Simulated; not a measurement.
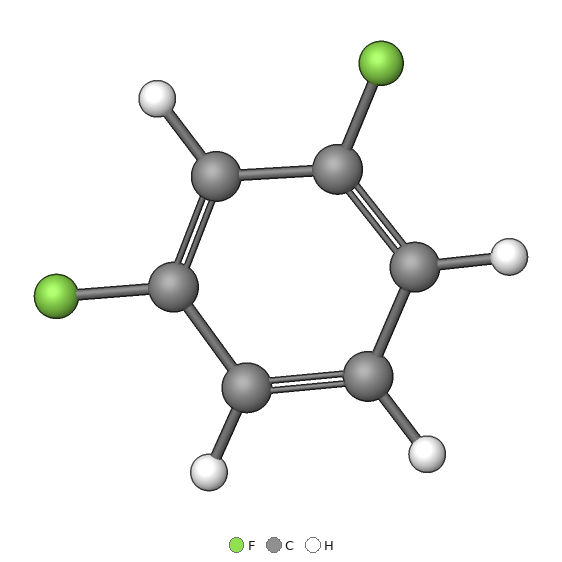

The picture comes from a calculation with the program.

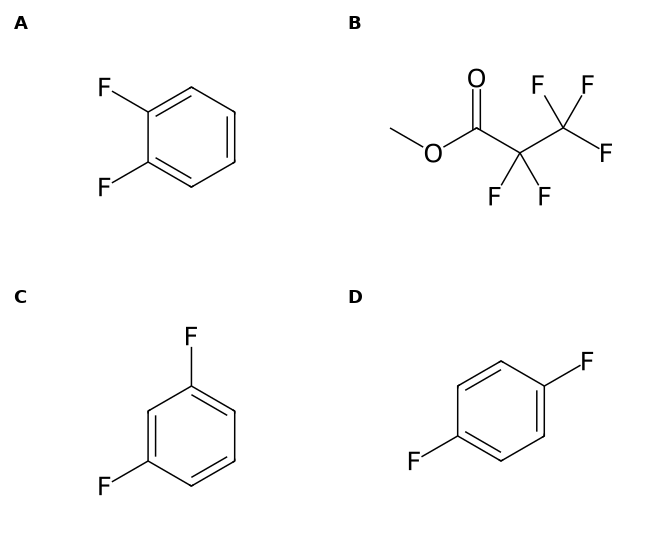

### The first picture shows one of the molecules drawn in the second. Which?

C, `Fc1cccc(F)c1`.

Run times: 4 timed runs behind this took 8 to 27 s of wall time each, on 2 to 4 threads of AMD EPYC 7R13, plus one NVIDIA H100 GPU for 3 of the runs. Shared hosts and GPUs; development build.
